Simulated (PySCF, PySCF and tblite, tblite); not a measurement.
**CH₇B₃O₄Si: a path driven as rotation about a bond, and NMR exchange**

Aim: the barrier and rate of rotation about a bond in CH₇B₃O₄Si (`CB1OBOB(O[SiH3])O1`), and what it does to NMR lines.

Computed with tblite 0.8.0 (tight binding) and PySCF 2.14.0 (DFT, with response routines of our own); each step states its level. Atoms count from 0 throughout.

## Step 1: The molecule as given

16 atoms, charge 0, multiplicity 1; geometry from: force field or distance geometry start.

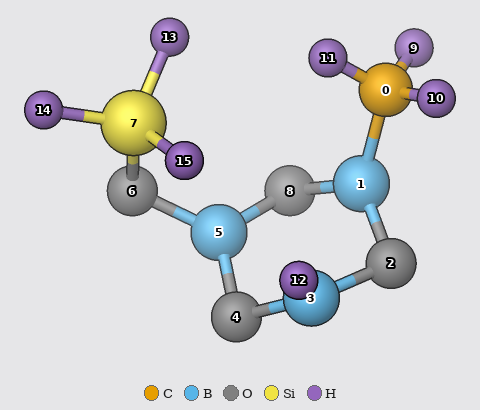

The starting geometry (carbon amber, boron blue, oxygen grey, silicon yellow, hydrogen purple), atoms numbered.

## Step 2: GFN2-xTB relaxation, start minimum

Job settings and geometry (Å):

```
{"job": {"xc": "GFN2-xTB", "basis": "xTB", "kind": "relax"}, "charge": 0, "multiplicity": 1}
C     -1.572100    -1.276400     0.526600
B     -1.423500    -0.366500    -0.782900
O     -2.027300     0.964000    -0.819200
B     -0.879800     1.876500    -0.682700
O      0.187200     1.771500    -1.679400
B      0.615900     0.365700    -1.582200
O      2.018700     0.034200    -1.279600
Si     2.186500    -0.088100     0.439000
O     -0.385600    -0.693600    -1.782400
H     -1.929900    -2.286600     0.236300
H     -2.331000    -0.818600     1.207100
H     -0.615800    -1.359600     1.058800
H     -0.619900     2.288700     0.410700
H      1.816300    -1.450000     0.862600
H      3.585300     0.136700     0.796000
H      1.367500     0.911000     1.156300
```

Started as:

```bash
$ OMP_NUM_THREADS=1 python ens_run.py task.json out
```

This one command runs the whole study; its stages follow in the order run.

The log of the run:

```text
step      E/eV     max force
  0    -752.75622    3.990
  1    -753.66117    2.747
  2    -754.25665    1.582
  3    -754.35993    0.953
  4    -754.43604    0.861
  5    -754.52827    1.016
  6    -754.60906    0.958
  7    -754.71454    0.906
  8    -754.82127    1.474
  9    -754.94402    1.306
 10    -755.02260    0.674
 11    -755.06398    0.585
 12    -755.12672    0.842
 13    -755.19394    0.876
 14    -755.25453    0.579
 15    -755.30399    0.700
 16    -755.35916    0.797
 17    -755.42298    0.931
 18    -755.45387    1.045
 19    -755.49987    0.445
 20    -755.51796    0.328
 21    -755.56855    0.731
 22    -755.61259    0.911
 23    -755.66512    0.721
 24    -755.69140    0.413
 25    -755.70814    0.360
 26    -755.72471    0.499
 27    -755.74311    0.397
 28    -755.76054    0.409
 29    -755.77260    0.295
 30    -755.79172    0.382
 31    -755.81555    0.453
 32    -755.84209    0.402
 33    -755.86363    0.385
 34    -755.88536    0.383
 35    -755.90887    0.524
 36    -755.92539    0.582
 37    -755.94791    0.582
 38    -755.97170    0.388
 39    -756.00359    0.460
 40    -756.02414    0.478
 41    -756.04705    0.513
 42    -756.07344    0.380
 43    -756.09928    0.401
 44    -756.12955    0.364
 45    -756.14802    0.346
 46    -756.16830    0.351
 47    -756.18335    0.539
 48    -756.20394    0.547
 49    -756.22144    0.354
 50    -756.24274    0.339
 51    -756.25322    0.317
 52    -756.27142    0.237
 53    -756.28171    0.268
 54    -756.29267    0.298
 55    -756.30576    0.335
 56    -756.32032    0.294
 57    -756.32913    0.244
 58    -756.33472    0.220
 59    -756.33981    0.181
 60    -756.34561    0.171
 61    -756.35089    0.188
 62    -756.35731    0.188
 63    -756.36195    0.167
 64    -756.36527    0.207
 65    -756.36826    0.168
 66    -756.37366    0.151
 67    -756.37706    0.166
 68    -756.38031    0.107
 69    -756.38166    0.087
 70    -756.38248    0.090
 71    -756.38312    0.069
 72    -756.38372    0.065
 73    -756.38415    0.054
 74    -756.38446    0.046
 75    -756.38472    0.040
 76    -756.38497    0.054
 77    -756.38526    0.058
 78    -756.38556    0.045
 79    -756.38579    0.029
 80    -756.38591    0.024
 81    -756.38598    0.021
 82    -756.38603    0.017
 83    -756.38612    0.019
 84    -756.38622    0.022
 85    -756.38632    0.024
 86    -756.38639    0.017
 87    -756.38643    0.014
 88    -756.38645    0.011
 89    -756.38647    0.012
 90    -756.38650    0.012
 91    -756.38652    0.013
 92    -756.38655    0.012
 93    -756.38657    0.012
 94    -756.38659    0.009
 95    -756.38660    0.007
 96    -756.38661    0.007
 97    -756.38661    0.006
 98    -756.38662    0.006
 99    -756.38663    0.006
100    -756.38663    0.005
101    -756.38664    0.006
102    -756.38664    0.006
103    -756.38664    0.005
104    -756.38665    0.006
105    -756.38665    0.007
106    -756.38666    0.009
107    -756.38667    0.009
108    -756.38669    0.010
109    -756.38670    0.011
110    -756.38672    0.011
111    -756.38674    0.012
112    -756.38677    0.014
113    -756.38679    0.014
114    -756.38682    0.016
115    -756.38685    0.012
116    -756.38686    0.011
117    -756.38688    0.011
118    -756.38690    0.012
119    -756.38693    0.016
120    -756.38697    0.021
121    -756.38703    0.022
122    -756.38708    0.015
123    -756.38711    0.014
124    -756.38714    0.013
125    -756.38715    0.010
126    -756.38716    0.007
127    -756.38717    0.006
128    -756.38717    0.006
129    -756.38718    0.009
130    -756.38719    0.010
131    -756.38720    0.010
132    -756.38721    0.009
133    -756.38722    0.009
134    -756.38723    0.011
135    -756.38724    0.012
136    -756.38727    0.018
137    -756.38730    0.020
138    -756.38733    0.015
139    -756.38736    0.018
140    -756.38739    0.017
141    -756.38742    0.023
142    -756.38745    0.018
143    -756.38747    0.012
144    -756.38750    0.015
145    -756.38754    0.021
146    -756.38760    0.026
147    -756.38768    0.026
148    -756.38777    0.027
149    -756.38784    0.024
150    -756.38788    0.018
151    -756.38792    0.030
152    -756.38798    0.022
153    -756.38813    0.024
154    -756.38827    0.033
155    -756.38841    0.045
156    -756.38854    0.026
157    -756.38868    0.024
158    -756.38882    0.029
159    -756.38895    0.029
160    -756.38912    0.033
161    -756.38923    0.036
162    -756.38923    0.022
163    -756.38937    0.021
164    -756.38942    0.023
165    -756.38950    0.020
166    -756.38953    0.019
167    -756.38956    0.017
168    -756.38959    0.014
169    -756.38962    0.011
170    -756.38967    0.012
171    -756.38971    0.017
172    -756.38973    0.019
173    -756.38976    0.018
174    -756.38980    0.015
175    -756.38982    0.009
176    -756.38986    0.013
177    -756.38989    0.013
178    -756.38992    0.012
179    -756.38994    0.011
180    -756.38996    0.011
181    -756.38999    0.010
182    -756.39001    0.012
183    -756.39002    0.012
184    -756.39004    0.010
185    -756.39007    0.015
186    -756.39009    0.015
187    -756.39011    0.012
188    -756.39013    0.008
189    -756.39015    0.010
190    -756.39016    0.011
191    -756.39017    0.012
192    -756.39017    0.006
193    -756.39018    0.004
194    -756.39018    0.004
195    -756.39018    0.003
196    -756.39019    0.002
```

Relaxing gained 3.634 eV and moved the atoms by 1.38 Å on average (rms).

## Step 3: Relaxed scan, rotation

Job settings and geometry (Å):

```
{"job": {"xc": "GFN2-xTB", "basis": "xTB", "coordinate": [["t", [4, 5, 6, 7], 0.5], ["t", [8, 5, 6, 7], 0.5]], "kind": "drive"}, "charge": 0, "multiplicity": 1}
C     -2.366928    -1.506597     0.270153
B     -1.459841    -0.280252    -0.163579
O     -2.019543     0.831169    -0.741982
B     -1.248561     1.879012    -1.127729
O      0.094474     1.842590    -0.947579
B      0.682781     0.744578    -0.370452
O      1.995447     0.713009    -0.195293
Si     3.234295    -0.169034     0.365733
O     -0.107493    -0.312422     0.019238
H     -2.651043    -2.088757    -0.603515
H     -3.288786    -1.170273     0.735296
H     -1.851517    -2.171641     0.955246
H     -1.740291     2.819911    -1.617863
H      2.808854    -1.463411     0.899989
H      4.097149    -0.333229    -0.803776
H      3.813404     0.674290     1.411102
```

The log of the run:

```text
point  coordinate     E/eV
  0    104.700     -756.38584
  1    119.700     -756.37511
  2    134.700     -756.36098
  3    149.700     -756.34842
  4    164.800     -756.34622
  5    179.800     -756.34374
  6    194.800     -756.34670
  7    209.800     -756.34821
  8    224.800     -756.35382
  9    239.900     -756.36290
 10    254.900     -756.37726
 11    269.800     -756.38183
```

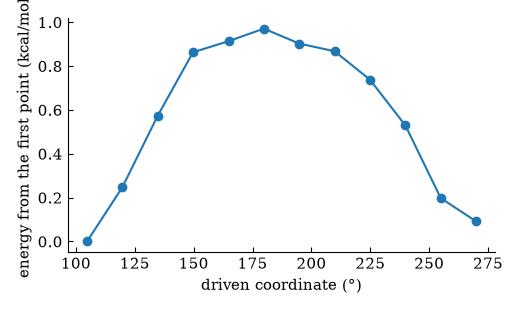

Energy along the scan.

## Step 4: Nudged elastic band, leg 1

The job, as its differences from that of step 3:

```diff
@@ -1,2 +1,2 @@
-{"job": {"xc": "GFN2-xTB", "basis": "xTB", "coordinate": [["t", [4, 5, 6, 7], 0.5], ["t", [8, 5, 6, 7], 0.5]], "kind": "drive"}, "charge": 0, "multiplicity": 1}
+{"job": {"xc": "GFN2-xTB", "basis": "xTB", "kind": "neb"}, "charge": 0, "multiplicity": 1}
 C     -2.366928    -1.506597     0.270153
```

The log of the run:

```text
image   E - E0 / eV
  0       0.0000
  1       0.0268
  2       0.0438
  3       0.0417
  4       0.0206
  5       0.0030
  6      -0.0008
```

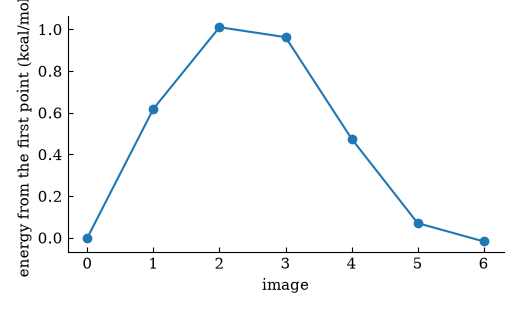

Energy along the band.

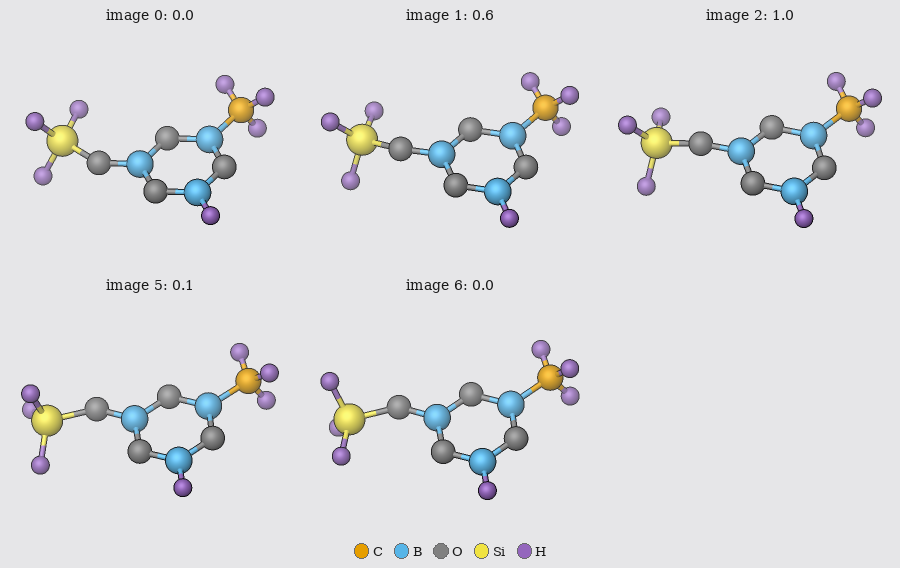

Images along the band, with energies in kcal/mol.

## Step 5: Saddle search, leg 1

Job settings and geometry (Å):

```
{"job": {"xc": "GFN2-xTB", "basis": "xTB", "kind": "saddle"}, "charge": 0, "multiplicity": 1}
C     -2.616191    -1.460747     0.366396
B     -1.576685    -0.322942    -0.005911
O     -1.974869     0.762245    -0.745827
B     -1.095010     1.737738    -1.081547
O      0.201598     1.649417    -0.696622
B      0.631384     0.571495     0.043700
O      1.896925     0.495537     0.416329
Si     3.421171    -0.024456     0.419216
O     -0.271319    -0.403871     0.388830
H     -2.911562    -2.009272    -0.525020
H     -3.524423    -1.034678     0.784439
H     -2.207724    -2.171755     1.075943
H     -1.451348     2.659963    -1.705655
H      3.450497    -1.445126     0.774088
H      3.963323     0.171789    -0.926698
H      4.064234     0.824662     1.418339
```

The log of the run:

```text
step      E/eV     max force
  0    -756.34640   0.0305
  1    -756.34770   0.0452
  2    -756.34765   0.1226
  3    -756.34821   0.0307
  4    -756.34869   0.0406
  5    -756.34917   0.0511
  6    -756.34979   0.0405
  7    -756.35051   0.0602
  8    -756.35083   0.0162
  9    -756.35093   0.0344
 10    -756.35101   0.0482
 11    -756.35112   0.0129
 12    -756.35115   0.0051
 13    -756.35115   0.0140
 14    -756.35111   0.0400
 15    -756.35116   0.0054
 16    -756.35117   0.0033
lowest wavenumbers (cm-1): -60.5 11.2 37.7 41.7 115.2 122.9
```

Point group C1; 1 imaginary mode, 60i cm⁻¹, carried by Si7, O6, H13. Steps downhill from it reached both ends.

At the saddle the angle B5–O6–Si7 (171°) is nearly straight.

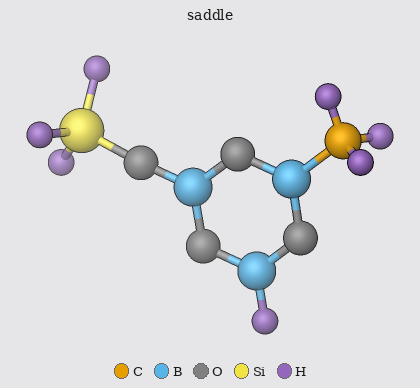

The saddle point.

## Step 6: Shieldings, start: PBE0/pcSseg-1 in benzene

Job settings and geometry (Å):

```
{"job": {"kind": "nmr", "xc": "PBE0", "basis": "pcSseg-1", "solvent": "benzene", "pop": false}, "charge": 0, "multiplicity": 1}
C     -2.366928    -1.506597     0.270153
B     -1.459841    -0.280252    -0.163579
O     -2.019543     0.831169    -0.741982
B     -1.248561     1.879012    -1.127729
O      0.094474     1.842590    -0.947579
B      0.682781     0.744578    -0.370452
O      1.995447     0.713009    -0.195293
Si     3.234295    -0.169034     0.365733
O     -0.107493    -0.312422     0.019238
H     -2.651043    -2.088757    -0.603515
H     -3.288786    -1.170273     0.735296
H     -1.851517    -2.171641     0.955246
H     -1.740291     2.819911    -1.617863
H      2.808854    -1.463411     0.899989
H      4.097149    -0.333229    -0.803776
H      3.813404     0.674290     1.411102
```

The log of the run:

```text
coarse grid: 14656 points
cycle   1  E = -706.6867791235  dE =  1.519e+00  |g| = 1.155e+00  |ddm| = 3.606e+00
cycle   2  E = -706.4874373012  dE =  1.993e-01  |g| = 1.574e+00  |ddm| = 1.583e+00
cycle   3  E = -706.9165969590  dE = -4.292e-01  |g| = 9.559e-02  |ddm| = 9.920e-01
cycle   4  E = -706.9180636885  dE = -1.467e-03  |g| = 4.815e-02  |ddm| = 8.755e-02
cycle   5  E = -706.9184770874  dE = -4.134e-04  |g| = 1.302e-02  |ddm| = 3.048e-02
cycle   6  E = -706.9185065129  dE = -2.943e-05  |g| = 2.618e-03  |ddm| = 8.911e-03
cycle   7  E = -706.9185078524  dE = -1.340e-06  |g| = 6.486e-04  |ddm| = 2.028e-03
final grid: 139200 points
cycle   8  E = -707.0072708492  dE = -5.464e-05  |g| = 1.173e-02  |ddm| = 2.221e-02
cycle   9  E = -707.0072514506  dE =  1.940e-05  |g| = 1.590e-02  |ddm| = 1.445e-02
cycle  10  E = -707.0072952952  dE = -4.384e-05  |g| = 7.093e-04  |ddm| = 8.605e-03
cycle  11  E = -707.0072953900  dE = -9.474e-08  |g| = 2.536e-04  |ddm| = 6.002e-04
cycle  12  E = -707.0072954008  dE = -1.081e-08  |g| = 9.281e-05  |ddm| = 1.822e-04
cycle  13  E = -707.0072954022  dE = -1.403e-09  |g| = 2.425e-05  |ddm| = 6.593e-05
cycle  14  E = -707.0072954023  dE = -1.173e-10  |g| = 4.553e-06  |ddm| = 1.730e-05
converged SCF energy = -707.0072954023

GIAO shielding tensors (ppm)
atom      isotropic    diamagn.    paramagn.     s11        s22        s33       span
  0 C      186.939     255.369     -68.429    180.434    181.850    198.533     18.099
  1 B       67.403     195.192    -127.789     35.142     79.016     88.052     52.910
  2 O      124.610     395.041    -270.432    -59.274    104.201    328.902    388.176
  3 B       73.935     195.401    -121.466     59.996     68.665     93.143     33.147
  4 O      149.347     395.110    -245.763      8.667    122.234    317.140    308.473
  5 B       86.625     199.814    -113.189     75.261     87.981     96.633     21.372
  6 O      260.960     397.672    -136.711    175.013    279.277    328.590    153.577
  7 Si     389.901     879.634    -489.733    355.999    357.317    456.386    100.387
  8 O      149.380     398.967    -249.587     13.375    125.018    309.747    296.372
  9 H       31.090      29.660       1.430     27.574     28.163     37.534      9.960
 10 H       31.199      29.332       1.868     26.904     28.943     37.750     10.846
 11 H       31.310      32.543      -1.234     26.595     29.887     37.447     10.852
 12 H       27.326      29.169      -1.843     23.724     26.711     31.541      7.817
 13 H       26.271      30.040      -3.769     22.645     25.893     30.275      7.630
 14 H       26.570      28.447      -1.877     23.068     24.873     31.769      8.701
 15 H       26.567      28.587      -2.020     23.067     24.870     31.762      8.695
```

Wall time 67 s (1 thread of AMD EPYC, shared host); peak memory 1 GiB.

This run: HOMO -9.18 eV, LUMO -0.05 eV; dipole 1.71 D.

## Step 7: Shieldings, saddle of leg 1: PBE0/pcSseg-1 in benzene

Job settings and geometry (Å):

```
{"job": {"kind": "nmr", "xc": "PBE0", "basis": "pcSseg-1", "solvent": "benzene", "pop": false}, "charge": 0, "multiplicity": 1}
C     -2.676875    -1.407730     0.451993
B     -1.607809    -0.330842    -0.008748
O     -1.992272     0.761338    -0.746337
B     -1.083165     1.684011    -1.149336
O      0.226269     1.540919    -0.828371
B      0.641283     0.455377    -0.087396
O      1.909207     0.315829     0.241170
Si     3.477188     0.019483     0.437620
O     -0.289586    -0.472178     0.313161
H     -3.095373    -1.921210    -0.410138
H     -3.509333    -0.933827     0.964875
H     -2.244510    -2.153065     1.111078
H     -1.424881     2.609225    -1.777926
H      3.659833    -1.433163     0.461075
H      4.193517     0.622255    -0.687842
H      3.816508     0.643579     1.715122
```

The log of the run:

```text
coarse grid: 14656 points
cycle   1  E = -706.6845391289  dE =  1.528e+00  |g| = 1.159e+00  |ddm| = 3.611e+00
cycle   2  E = -706.4870373464  dE =  1.975e-01  |g| = 1.573e+00  |ddm| = 1.588e+00
cycle   3  E = -706.9153318257  dE = -4.283e-01  |g| = 9.077e-02  |ddm| = 9.936e-01
cycle   4  E = -706.9166799023  dE = -1.348e-03  |g| = 4.536e-02  |ddm| = 8.488e-02
cycle   5  E = -706.9170634723  dE = -3.836e-04  |g| = 1.225e-02  |ddm| = 2.932e-02
cycle   6  E = -706.9170883872  dE = -2.491e-05  |g| = 2.702e-03  |ddm| = 8.215e-03
cycle   7  E = -706.9170897861  dE = -1.399e-06  |g| = 6.323e-04  |ddm| = 2.042e-03
final grid: 139200 points
cycle   8  E = -707.0052265884  dE = -5.461e-05  |g| = 1.155e-02  |ddm| = 2.257e-02
cycle   9  E = -707.0052078331  dE =  1.876e-05  |g| = 1.565e-02  |ddm| = 1.420e-02
cycle  10  E = -707.0052503142  dE = -4.248e-05  |g| = 7.126e-04  |ddm| = 8.465e-03
cycle  11  E = -707.0052504094  dE = -9.521e-08  |g| = 2.508e-04  |ddm| = 5.941e-04
cycle  12  E = -707.0052504200  dE = -1.056e-08  |g| = 9.163e-05  |ddm| = 1.800e-04
cycle  13  E = -707.0052504214  dE = -1.365e-09  |g| = 2.431e-05  |ddm| = 6.682e-05
cycle  14  E = -707.0052504215  dE = -1.185e-10  |g| = 4.752e-06  |ddm| = 1.758e-05
converged SCF energy = -707.0052504215

GIAO shielding tensors (ppm)
atom      isotropic    diamagn.    paramagn.     s11        s22        s33       span
  0 C      186.884     255.013     -68.130    180.680    181.388    198.583     17.903
  1 B       67.291     194.937    -127.646     34.910     78.939     88.025     53.114
  2 O      124.768     395.079    -270.311    -59.232    103.576    329.960    389.192
  3 B       73.944     196.077    -122.133     60.376     68.301     93.154     32.778
  4 O      147.702     395.400    -247.698      5.565    121.476    316.066    310.501
  5 B       88.192     201.661    -113.469     78.580     89.316     96.680     18.100
  6 O      269.349     395.675    -126.326    225.653    236.906    345.488    119.835
  7 Si     395.956     879.889    -483.934    362.937    366.200    458.730     95.793
  8 O      145.227     398.569    -253.342     11.445    124.046    300.189    288.744
  9 H       31.117      29.387       1.730     27.332     28.461     37.557     10.225
 10 H       31.158      28.981       2.178     27.068     28.762     37.646     10.578
 11 H       31.326      31.955      -0.629     26.571     29.879     37.528     10.957
 12 H       27.336      29.545      -2.209     23.732     26.806     31.471      7.739
 13 H       26.396      29.217      -2.821     22.828     25.215     31.145      8.317
 14 H       26.401      28.397      -1.996     22.877     25.065     31.261      8.384
 15 H       26.478      28.538      -2.061     23.159     24.852     31.422      8.263
```

Wall time 87 s (1 thread of AMD EPYC, shared host); peak memory 1 GiB.

In short: HOMO -9.04 eV, LUMO -0.01 eV; dipole 1.25 D.

The fields below are evaluated on a grid from the run's orbitals.

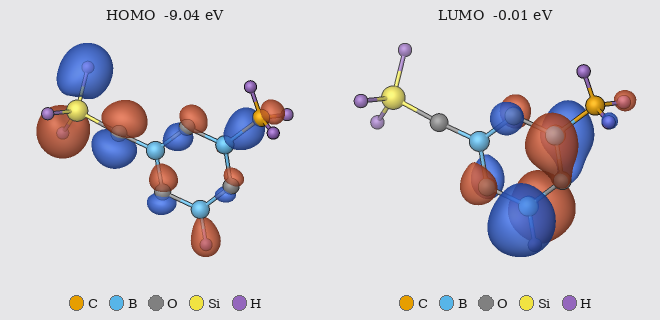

Frontier orbitals at PBE0/pcSseg-1; each surface holds 70 % of the orbital's density, blue and red mark the sign.

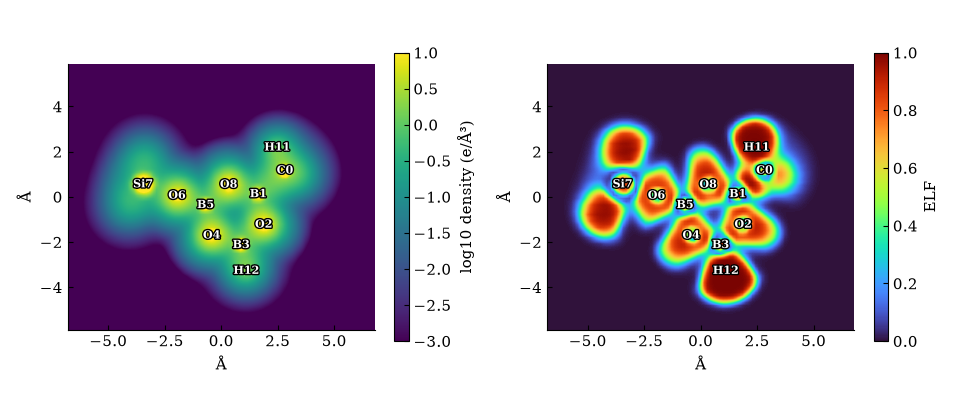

Density (left) and ELF (right) in a plane through or near 11 of the atoms.

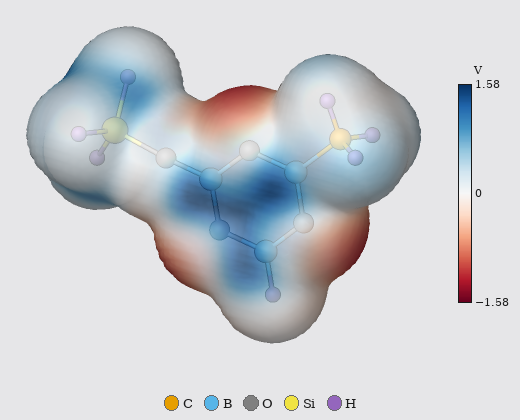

Electrostatic potential on the surface of density 0.002 e/bohr³; red is low, blue high. It runs from -1.13 V near O4 to 1.58 V near B5.

[end of part 1 of 2]
